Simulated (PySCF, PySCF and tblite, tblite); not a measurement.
# C4H7BOS: a path driven as rotation about a bond, and NMR exchange

Aim: the barrier and rate of rotation about a bond in C4H7BOS (`BC1=CCOCS1`), and what it does to NMR lines.

Programs: PySCF 2.14.0 with density-fitted response routines of our own, and tblite 0.8.0. All values are computed, except where a source is named. Atoms count from 0 throughout.

## 1. The starting structure

14 atoms, charge 0, multiplicity 1; geometry from: force field or distance geometry start.

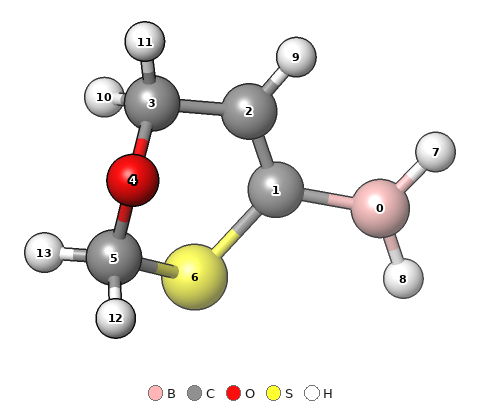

The starting geometry (boron pink, carbon grey, oxygen red, sulfur yellow, hydrogen white), atoms numbered.

## 2. GFN2-xTB relaxation, start minimum

Job settings and geometry (Å):

```
{"job": {"xc": "GFN2-xTB", "basis": "xTB", "kind": "relax"}, "charge": 0, "multiplicity": 1}
B      2.557300     0.158800    -0.001600
C      0.985400     0.129500    -0.173100
C      0.224500     1.042800     0.419300
C     -1.262700     0.835200     0.422300
O     -1.509600    -0.490200     0.882900
C     -1.306600    -1.421500    -0.175000
S      0.248400    -1.180800    -1.159100
H      3.073100     1.011900     0.646700
H      3.222500    -0.664500    -0.520100
H      0.639700     1.852300     1.009700
H     -1.707300     1.026200    -0.574600
H     -1.728900     1.535400     1.148300
H     -1.270400    -2.435500     0.281300
H     -2.166100    -1.400000    -0.867800
```

Started as:

```sh
$ OMP_NUM_THREADS=1 python ens_run.py task.json out
```

One launch serves the whole session.

What it wrote:

```text
step      E/eV     max force
  0    -561.27304    2.047
  1    -561.37746    0.890
  2    -561.40682    0.401
  3    -561.41908    0.324
  4    -561.42736    0.192
  5    -561.43159    0.164
  6    -561.43598    0.181
  7    -561.43875    0.147
  8    -561.44062    0.099
  9    -561.44189    0.096
 10    -561.44333    0.103
 11    -561.44512    0.125
 12    -561.44709    0.114
 13    -561.44902    0.118
 14    -561.45110    0.122
 15    -561.45348    0.128
 16    -561.45606    0.134
 17    -561.45868    0.145
 18    -561.46147    0.136
 19    -561.46469    0.152
 20    -561.46793    0.136
 21    -561.47028    0.134
 22    -561.47196    0.128
 23    -561.47378    0.107
 24    -561.47630    0.156
 25    -561.47946    0.202
 26    -561.48270    0.188
 27    -561.48581    0.161
 28    -561.48911    0.181
 29    -561.49180    0.241
 30    -561.49600    0.163
 31    -561.50037    0.183
 32    -561.50410    0.199
 33    -561.50855    0.217
 34    -561.51415    0.228
 35    -561.51921    0.198
 36    -561.52179    0.135
 37    -561.52323    0.239
 38    -561.52555    0.133
 39    -561.52952    0.105
 40    -561.53253    0.126
 41    -561.53475    0.141
 42    -561.53639    0.142
 43    -561.53993    0.160
 44    -561.54264    0.156
 45    -561.54562    0.142
 46    -561.54836    0.132
 47    -561.55115    0.130
 48    -561.55384    0.128
 49    -561.55558    0.156
 50    -561.55873    0.141
 51    -561.56133    0.121
 52    -561.56496    0.116
 53    -561.56624    0.124
 54    -561.56757    0.076
 55    -561.56810    0.054
 56    -561.56840    0.055
 57    -561.56867    0.053
 58    -561.56908    0.051
 59    -561.56958    0.063
 60    -561.57014    0.051
 61    -561.57058    0.053
 62    -561.57097    0.056
 63    -561.57139    0.057
 64    -561.57197    0.065
 65    -561.57249    0.050
 66    -561.57282    0.046
 67    -561.57306    0.032
 68    -561.57327    0.032
 69    -561.57349    0.036
 70    -561.57368    0.037
 71    -561.57384    0.028
 72    -561.57399    0.031
 73    -561.57414    0.038
 74    -561.57431    0.040
 75    -561.57450    0.040
 76    -561.57471    0.043
 77    -561.57497    0.041
 78    -561.57529    0.043
 79    -561.57565    0.043
 80    -561.57595    0.035
 81    -561.57618    0.034
 82    -561.57634    0.031
 83    -561.57647    0.022
 84    -561.57656    0.021
 85    -561.57661    0.020
 86    -561.57664    0.014
 87    -561.57667    0.008
 88    -561.57668    0.006
 89    -561.57669    0.007
 90    -561.57670    0.007
 91    -561.57671    0.008
 92    -561.57671    0.008
 93    -561.57672    0.007
 94    -561.57673    0.007
 95    -561.57673    0.007
 96    -561.57674    0.007
 97    -561.57675    0.006
 98    -561.57676    0.007
 99    -561.57677    0.006
100    -561.57678    0.006
101    -561.57678    0.005
102    -561.57678    0.004
103    -561.57679    0.003
```

The energy fell by 0.304 eV, and the atoms moved 0.55 Å (root mean square).

## 3. Relaxed scan, rotation

Job settings and geometry (Å):

```
{"job": {"xc": "GFN2-xTB", "basis": "xTB", "coordinate": [["t", [7, 0, 1, 2], 0.25], ["t", [7, 0, 1, 6], 0.25], ["t", [8, 0, 1, 2], 0.25], ["t", [8, 0, 1, 6], 0.25]], "kind": "drive"}, "charge": 0, "multiplicity": 1}
B      2.565938     0.217536    -0.110333
C      1.055545    -0.042404     0.046794
C      0.171709     0.923700     0.358169
C     -1.293179     0.769608     0.618869
O     -1.740246    -0.561584     0.761400
C     -1.308796    -1.387481    -0.257189
S      0.498203    -1.715661    -0.167717
H      2.958945     1.314531    -0.033698
H      3.290737    -0.676060    -0.301473
H      0.527897     1.940241     0.446601
H     -1.857602     1.270266    -0.189565
H     -1.553492     1.262218     1.560909
H     -1.805033    -2.350633    -0.143173
H     -1.511304    -0.964749    -1.250163
```

What it wrote:

```text
point  coordinate     E/eV
  0    100.800     -561.56649
  1    115.700     -561.54198
  2    130.700     -561.50459
  3    145.700     -561.46582
  4    160.900     -561.43614
  5    176.000     -561.42648
  6    191.100     -561.43095
  7    206.300     -561.45334
  8    221.400     -561.49493
  9    236.300     -561.53478
 10    251.200     -561.56493
 11    266.000     -561.57590
```

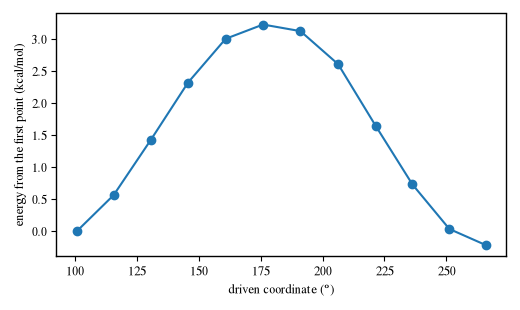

Energy along the scan.

## 4. Nudged elastic band, leg 1

The job, as its differences from that of step 3:

```diff
@@ -1,2 +1,2 @@
-{"job": {"xc": "GFN2-xTB", "basis": "xTB", "coordinate": [["t", [7, 0, 1, 2], 0.25], ["t", [7, 0, 1, 6], 0.25], ["t", [8, 0, 1, 2], 0.25], ["t", [8, 0, 1, 6], 0.25]], "kind": "drive"}, "charge": 0, "multiplicity": 1}
+{"job": {"xc": "GFN2-xTB", "basis": "xTB", "kind": "neb"}, "charge": 0, "multiplicity": 1}
 B      2.565938     0.217536    -0.110333
```

What it wrote:

```text
image   E - E0 / eV
  0       0.0000
  1       0.0463
  2       0.1336
  3       0.1487
  4       0.1081
  5       0.0276
  6       0.0000
```

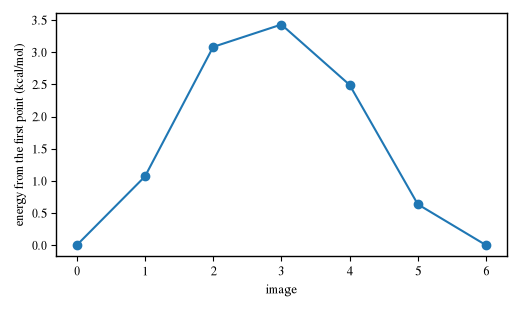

Energy along the band.

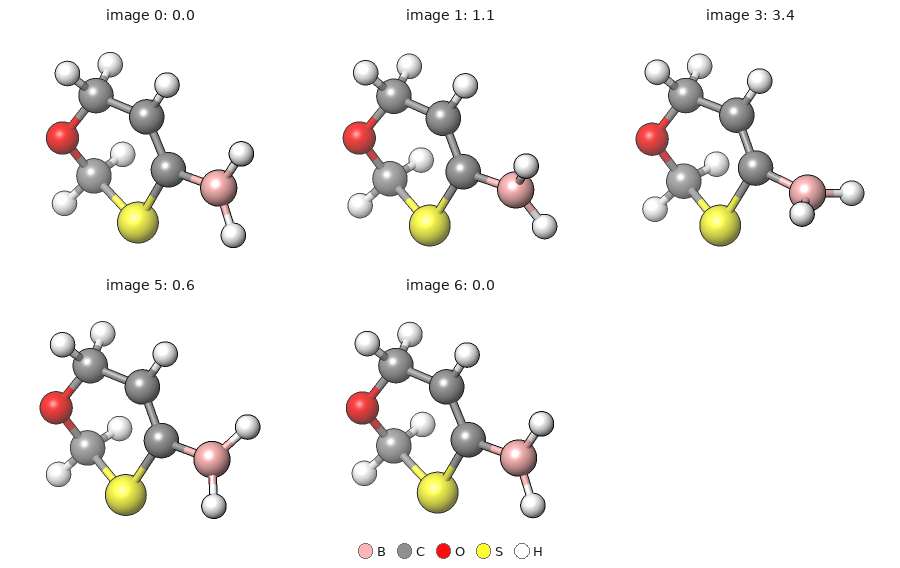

Images along the band, with energies in kcal/mol.

## 5. Saddle search, leg 1

Job settings and geometry (Å):

```
{"job": {"xc": "GFN2-xTB", "basis": "xTB", "kind": "saddle"}, "charge": 0, "multiplicity": 1}
B      2.554179     0.158843    -0.211187
C      1.032032     0.080796     0.065561
C      0.095039     1.016405     0.173797
C     -1.372212     0.820153     0.421505
O     -1.775897    -0.516922     0.648076
C     -1.197669    -1.410246    -0.224260
S      0.588699    -1.654494     0.152729
H      3.316475     0.063011     0.667926
H      2.926689     0.249437    -1.314262
H      0.383841     2.054639     0.084741
H     -1.944314     1.234778    -0.428010
H     -1.665652     1.365943     1.323479
H     -1.676866    -2.379519    -0.090094
H     -1.264344    -1.082825    -1.270001
```

What it wrote:

```text
step      E/eV     max force
  0    -561.42806   0.0306
  1    -561.42676   0.0935
  2    -561.42819   0.0394
  3    -561.42756   0.0157
  4    -561.42668   0.0642
  5    -561.42721   0.0093
  6    -561.42688   0.0108
  7    -561.42674   0.0217
  8    -561.42676   0.0014
lowest wavenumbers (cm-1): -160.5 78.4 166.4 197.2 301.5 353.8
```

Point group C1; 1 imaginary mode, 160i cm⁻¹, carried by H7, H8. Steps downhill from it reached both ends.

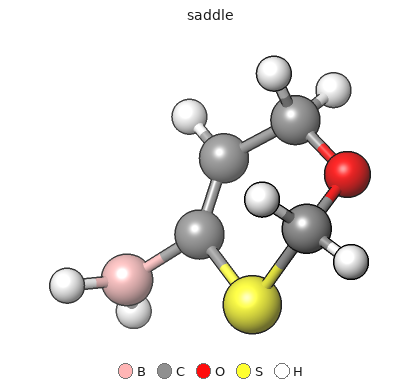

The saddle point.

## 6. Shieldings, start: BP86/pcSseg-1 in chloroform

Job settings and geometry (Å):

```
{"job": {"kind": "nmr", "xc": "BP86", "basis": "pcSseg-1", "solvent": "chloroform", "pop": false}, "charge": 0, "multiplicity": 1}
B      2.565938     0.217536    -0.110333
C      1.055545    -0.042404     0.046794
C      0.171709     0.923700     0.358169
C     -1.293179     0.769608     0.618869
O     -1.740246    -0.561584     0.761400
C     -1.308796    -1.387481    -0.257189
S      0.498203    -1.715661    -0.167717
H      2.958945     1.314531    -0.033698
H      3.290737    -0.676060    -0.301473
H      0.527897     1.940241     0.446601
H     -1.857602     1.270266    -0.189565
H     -1.553492     1.262218     1.560909
H     -1.805033    -2.350633    -0.143173
H     -1.511304    -0.964749    -1.250163
```

What it wrote:

```text
coarse grid: 12480 points
cycle   1  E = -654.6952866089  dE =  7.621e-01  |g| = 6.146e-01  |ddm| = 3.528e+00
cycle   2  E = -654.5290794053  dE =  1.662e-01  |g| = 1.119e+00  |ddm| = 1.631e+00
cycle   3  E = -654.7683251271  dE = -2.392e-01  |g| = 1.652e-01  |ddm| = 1.200e+00
cycle   4  E = -654.7739361810  dE = -5.611e-03  |g| = 4.359e-02  |ddm| = 1.835e-01
cycle   5  E = -654.7740910472  dE = -1.549e-04  |g| = 3.454e-02  |ddm| = 7.641e-02
cycle   6  E = -654.7744419963  dE = -3.509e-04  |g| = 8.488e-03  |ddm| = 4.527e-02
cycle   7  E = -654.7744598675  dE = -1.787e-05  |g| = 3.820e-03  |ddm| = 1.289e-02
cycle   8  E = -654.7744635314  dE = -3.664e-06  |g| = 6.250e-04  |ddm| = 3.744e-03
final grid: 116600 points
cycle   9  E = -654.8492781621  dE = -4.337e-05  |g| = 9.087e-03  |ddm| = 3.214e-02
cycle  10  E = -654.8492385392  dE =  3.962e-05  |g| = 1.741e-02  |ddm| = 1.750e-02
cycle  11  E = -654.8492924031  dE = -5.386e-05  |g| = 1.552e-03  |ddm| = 1.275e-02
cycle  12  E = -654.8492928777  dE = -4.746e-07  |g| = 6.096e-04  |ddm| = 1.999e-03
cycle  13  E = -654.8492929600  dE = -8.229e-08  |g| = 2.807e-04  |ddm| = 7.549e-04
cycle  14  E = -654.8492929920  dE = -3.202e-08  |g| = 7.453e-05  |ddm| = 3.354e-04
cycle  15  E = -654.8492929936  dE = -1.575e-09  |g| = 1.272e-05  |ddm| = 1.067e-04
cycle  16  E = -654.8492929936  dE = -4.616e-11  |g| = 4.645e-06  |ddm| = 1.552e-05
converged SCF energy = -654.8492929936

GIAO shielding tensors (ppm)
atom      isotropic    diamagn.    paramagn.     s11        s22        s33       span
  0 B       27.176     191.058    -163.882    -24.107     -9.750    115.384    139.492
  1 C       30.858     256.408    -225.549    -65.079     -1.565    159.218    224.297
  2 C       23.913     257.281    -233.368    -79.990      1.985    149.744    229.733
  3 C      107.341     245.709    -138.367     77.661    100.672    143.691     66.030
  4 O      290.623     395.907    -105.284    202.537    289.343    379.988    177.451
  5 C      103.639     249.562    -145.923     69.349     97.841    143.728     74.379
  6 S      427.634    1057.093    -629.459    219.231    484.163    579.507    360.276
  7 H       25.034      29.771      -4.737     19.266     27.850     27.985      8.718
  8 H       25.148      29.806      -4.658     18.911     27.407     29.126     10.215
  9 H       24.480      32.520      -8.041     22.998     24.429     26.011      3.013
 10 H       26.555      28.412      -1.857     22.107     25.956     31.601      9.494
 11 H       26.607      27.656      -1.049     22.529     25.600     31.693      9.164
 12 H       26.357      28.550      -2.193     21.720     26.131     31.221      9.501
 13 H       26.334      30.223      -3.889     20.171     27.273     31.558     11.387
```

Wall time 23 s (1 thread of Arm Neoverse N1, shared host); peak memory 0.69 GiB.

In short: HOMO -5.39 eV, LUMO -3.05 eV; dipole 3.24 D.

## 7. Shieldings, saddle of leg 1: BP86/pcSseg-1 in chloroform

Job settings and geometry (Å):

```
{"job": {"kind": "nmr", "xc": "BP86", "basis": "pcSseg-1", "solvent": "chloroform", "pop": false}, "charge": 0, "multiplicity": 1}
B      2.561716     0.166261    -0.210315
C      1.035659     0.079616     0.043764
C      0.105938     1.016293     0.199847
C     -1.364192     0.817177     0.427134
O     -1.759624    -0.520164     0.662534
C     -1.214181    -1.410205    -0.234165
S      0.588371    -1.655647     0.057457
H      3.303931     0.208196     0.690086
H      2.955041     0.122145    -1.309297
H      0.400270     2.055285     0.146151
H     -1.921287     1.219753    -0.438218
H     -1.679635     1.369121     1.317542
H     -1.681297    -2.381821    -0.076260
H     -1.330710    -1.086011    -1.276261
```

What it wrote:

```text
coarse grid: 12480 points
cycle   1  E = -654.6772092530  dE =  7.790e-01  |g| = 6.253e-01  |ddm| = 3.540e+00
cycle   2  E = -654.4732521140  dE =  2.040e-01  |g| = 1.192e+00  |ddm| = 1.728e+00
cycle   3  E = -654.7509806860  dE = -2.777e-01  |g| = 1.821e-01  |ddm| = 1.346e+00
cycle   4  E = -654.7578187739  dE = -6.838e-03  |g| = 5.862e-02  |ddm| = 2.465e-01
cycle   5  E = -654.7584956600  dE = -6.769e-04  |g| = 3.199e-02  |ddm| = 9.906e-02
cycle   6  E = -654.7587352410  dE = -2.396e-04  |g| = 1.079e-02  |ddm| = 3.678e-02
cycle   7  E = -654.7587610502  dE = -2.581e-05  |g| = 3.993e-03  |ddm| = 1.234e-02
cycle   8  E = -654.7587650605  dE = -4.010e-06  |g| = 9.050e-04  |ddm| = 4.809e-03
final grid: 116600 points
cycle   9  E = -654.8338657348  dE = -4.061e-05  |g| = 9.755e-03  |ddm| = 3.105e-02
cycle  10  E = -654.8338144448  dE =  5.129e-05  |g| = 1.929e-02  |ddm| = 2.107e-02
cycle  11  E = -654.8338825348  dE = -6.809e-05  |g| = 1.621e-03  |ddm| = 1.520e-02
cycle  12  E = -654.8338831300  dE = -5.952e-07  |g| = 5.493e-04  |ddm| = 1.891e-03
cycle  13  E = -654.8338831944  dE = -6.445e-08  |g| = 2.327e-04  |ddm| = 7.601e-04
cycle  14  E = -654.8338832071  dE = -1.269e-08  |g| = 7.347e-05  |ddm| = 2.706e-04
cycle  15  E = -654.8338832103  dE = -3.165e-09  |g| = 1.210e-05  |ddm| = 8.096e-05
cycle  16  E = -654.8338832103  dE = -2.956e-11  |g| = 4.545e-06  |ddm| = 1.327e-05
converged SCF energy = -654.8338832103

GIAO shielding tensors (ppm)
atom      isotropic    diamagn.    paramagn.     s11        s22        s33       span
  0 B       22.521     192.587    -170.066    -40.537    -16.759    124.860    165.398
  1 C       34.635     259.832    -225.197    -51.590     23.943    131.551    183.142
  2 C       71.672     255.339    -183.668    -24.539     60.727    178.828    203.367
  3 C      110.696     244.788    -134.092     79.393    105.616    147.080     67.687
  4 O      276.839     396.124    -119.285    190.652    291.926    347.938    157.286
  5 C      102.659     248.735    -146.076     65.044    104.901    138.033     72.989
  6 S      506.393    1057.276    -550.883    245.931    474.117    799.131    553.200
  7 H       24.471      29.205      -4.734     18.997     26.516     27.901      8.905
  8 H       24.365      29.376      -5.011     18.599     26.406     28.090      9.490
  9 H       26.389      31.703      -5.314     24.841     26.620     27.707      2.866
 10 H       26.840      28.462      -1.622     22.619     26.215     31.687      9.069
 11 H       26.865      27.833      -0.968     23.173     25.871     31.552      8.378
 12 H       26.204      28.450      -2.246     21.670     25.877     31.066      9.397
 13 H       26.141      30.134      -3.993     20.015     26.887     31.521     11.506
```

Wall time 23 s (1 thread of Arm Neoverse N1, shared host); peak memory 0.63 GiB.

In short: HOMO -5.32 eV, LUMO -2.94 eV; dipole 2.44 D.

## 8. Barriers, rates and exchange

Job settings and geometry (Å):

```
{"job": {"smiles": "BC1=CCOCS1", "charge": 0, "mult": 1, "motion": "rotation", "what": "aryl or vinyl borane", "atoms": [0, 1], "drives": [{"terms": [["t", [7, 0, 1, 2], 0.25], ["t", [7, 0, 1, 6], 0.25], ["t", [8, 0, 1, 2], 0.25], ["t", [8, 0, 1, 6], 0.25]], "by": 180, "n": 12}], "study": "path", "level": {"kind": "nmr", "xc": "BP86", "basis": "pcSseg-1", "solvent": "chloroform"}, "fields": [60, 80, 800], "first": 2, "seed": 742, "kind": "path"}, "charge": 0, "multiplicity": 1}
B      2.565938     0.217536    -0.110333
C      1.055545    -0.042404     0.046794
C      0.171709     0.923700     0.358169
C     -1.293179     0.769608     0.618869
O     -1.740246    -0.561584     0.761400
C     -1.308796    -1.387481    -0.257189
S      0.498203    -1.715661    -0.167717
H      2.958945     1.314531    -0.033698
H      3.290737    -0.676060    -0.301473
H      0.527897     1.940241     0.446601
H     -1.857602     1.270266    -0.189565
H     -1.553492     1.262218     1.560909
H     -1.805033    -2.350633    -0.143173
H     -1.511304    -0.964749    -1.250163
```

What it wrote:

```text
stationary points (kcal/mol above the start)
  n  kind          group   xTB      DFT    lowest mode
  0  minimum      C1       0.00     0.00      81.8
  1  saddle       C1       3.46     9.64    -160.5
  2  minimum      C1       0.00     0.00      82.3

GFN2-xTB energies: T/K, barrier G, reaction G (kcal/mol), k forward, k back (1/s)
 150.00     2.93    -0.00   3.36e+08   3.34e+08
 200.00     2.96    -0.00   4.87e+09   4.85e+09
 250.00     3.00    -0.00   2.47e+10   2.47e+10
 298.15     3.06    -0.00   7.13e+10   7.12e+10
 350.00     3.13    -0.00   1.62e+11   1.62e+11
 400.00     3.21    -0.00   2.94e+11   2.93e+11
 500.00     3.40    -0.00   6.78e+11   6.76e+11

BP86/pcSseg-1 + D3(BJ), IEF-PCM chloroform energies: T/K, barrier G, reaction G (kcal/mol), k forward, k back (1/s)
 150.00     9.11    -0.00      0.335      0.333
 200.00     9.14    -0.00        865        861
 250.00     9.18    -0.00   9.83e+04    9.8e+04
 298.15     9.23    -0.00   2.11e+06   2.11e+06
 350.00     9.31    -0.00   2.25e+07   2.24e+07
 400.00     9.39    -0.00   1.24e+08   1.23e+08
 500.00     9.58    -0.00   1.35e+09   1.35e+09
```

Barriers by level (kcal/mol; entropies in cal/(mol K)). Zero-point and thermal terms come from xTB in every row. ΔG‡ leaves symmetry out; the rate counts equivalent paths (a factor of 2); effective ΔG‡, where given, is the barrier that would give that rate by Eyring's equation alone:

```csv
level,ΔE‡,with zero-point,ΔH‡,ΔS‡,ΔG‡ (298 K),ΔE of reaction,k at 298 K (1/s),effective ΔG‡
GFN2-xTB,3.46,2.91,2.69,-1.2,3.06,0.00,7.1e+10,2.65
"BP86/pcSseg-1 + D3(BJ), IEF-PCM chloroform",9.64,9.09,8.86,-1.2,9.23,0.00,2.1e+06,8.82
```

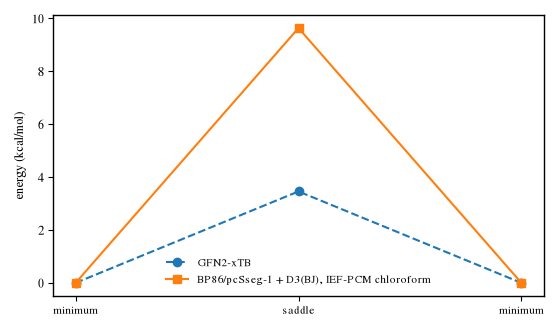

The xTB stationary points, at both levels.

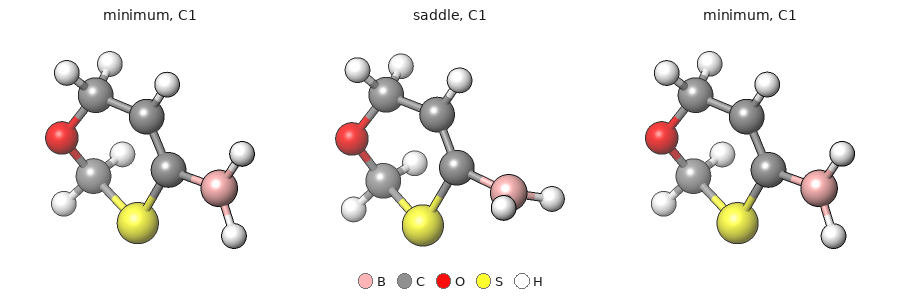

The stationary points in order.

Sites that the driver pairs across this motion, and where their lines would merge (no couplings; faster rotations or exchange between molecules can average them sooner):

```csv
nucleus,sites: shielding (ppm),proton frequency (MHz),spread (Hz),coalescence (K),lines at 298 K
¹H,H7: 25.03; H8: 25.15,60,7,170,1
¹H,H7: 25.03; H8: 25.15,80,9,172,1
¹H,H7: 25.03; H8: 25.15,800,91,188,1
```

## 9. Summary of results

```
                                            quantity                              value
barrier (BP86/pcSseg-1 + D3(BJ), IEF-PCM chloroform)   ΔE‡ 9.6, ΔG‡(298 K) 9.2 kcal/mol
                                  barrier (GFN2-xTB)                   ΔE‡ 3.5 kcal/mol
                                       rate at 298 K                        2.1e+06 s⁻¹
                                     end of the path  the start, renumbered or mirrored
                                coalescence of ¹H H7                   188 K at 800 MHz
```

DFT puts the top 9.6 kcal/mol above the start (xTB: 3.5); the rate from the DFT barrier is 2.1e+06 s⁻¹ at 298 K. An error of 1.4 kcal/mol changes that rate tenfold. The ¹H lines of H7 and its partners, 91 Hz apart at 800 MHz, merge at 188 K, so by this path alone the exchange at 298 K is fast for them; other paths were not followed.
